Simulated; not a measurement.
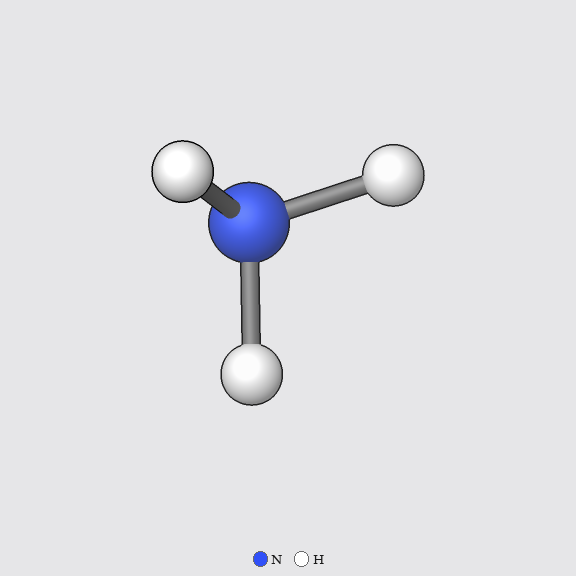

The computed structure is the end point of a PBE0-D4/def2-TZVP optimisation. No frequency run is at hand to confirm it as a minimum. Properties computed with RKS PBE0-D4/def2-TZVPPD.

Estimate the HOMO energy (Kohn–Sham orbital).

−7.69 eV.

Give the LUMO energy (Kohn–Sham orbital) at this level.

0.35 eV.

Time and hardware: a run of the PBE0-D4/def2-TZVPPD calculation behind this (4 atoms in its input) needed 0.15 s (wall time) on 4 threads of AMD EPYC 9R45. The host was shared with other jobs. The program was a development build.
